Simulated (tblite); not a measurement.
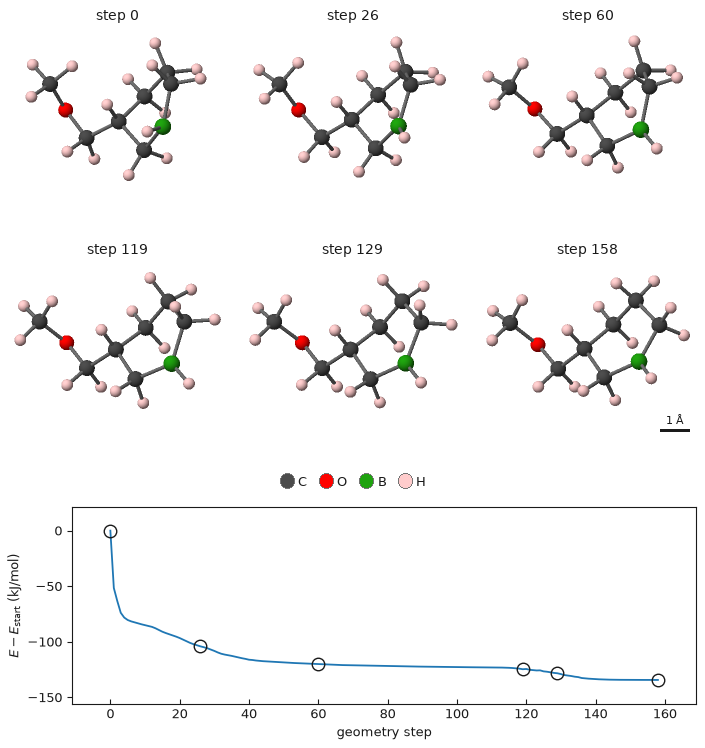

Frames of a relaxation of C₇H₁₅BO, marked on the history of the run. A ball-and-stick model, seen at a tilt.

Method: GFN2-xTB geometry optimisation, gas phase in tblite. 

Q: Describe the path.

A: The energy falls by 134.3 kJ/mol in 158 geometry steps. The atom that moves furthest after the best rigid fit is an H atom (1.75 Å). By element the largest moves are H 1.75 Å, C 0.72 Å, O 0.31 Å, B 0.23 Å. Some distances before and after: C–C 1.469 → 1.536 Å, C–H 1.139 → 1.096 Å, C–C 1.483 → 1.525 Å, C–O 1.377 → 1.410 Å. Bond angles that change, for instance: C–C–B 103.7° → 114.8°, C–B–H 111.9° → 120.1°, C–C–C 119.0° → 111.1°. From step 0 to 26: an H atom moves most (0.83 Å), energy −104.1 kJ/mol. From step 26 to 60: an H atom moves most (0.86 Å), energy −16.0 kJ/mol. From step 60 to 119: H atoms move most (0.61 Å), energy −4.58 kJ/mol. From step 119 to 129: an H atom moves most (0.34 Å), energy −3.64 kJ/mol. From step 129 to 158: H atoms move most (0.61 Å), energy −6.01 kJ/mol.

```
step  E − E(0), kJ/mol
   0              0.00
   1            -51.60
   2            -63.34
   3            -73.90
   4            -78.19
   5            -80.39
   6            -81.63
   7            -82.51
   8            -83.38
   9            -84.28
  10            -85.02
  18            -94.29
  26           -104.11
  33           -111.51
  41           -116.39
  49           -118.39
  57           -119.66
  65           -120.79
  72           -121.26
  80           -121.75
  88           -122.27
  96           -122.62
 103           -122.88
 111           -123.10
 119           -124.68
 127           -127.44
 135           -131.76
 142           -133.89
 150           -134.28
 158           -134.33
```

The GFN2-xTB geometry optimisation behind this (24 atoms in its input) took 1.4 s of wall time on one thread of Arm Neoverse V1, with a peak memory of 0.18 GiB. The host was shared with other jobs.
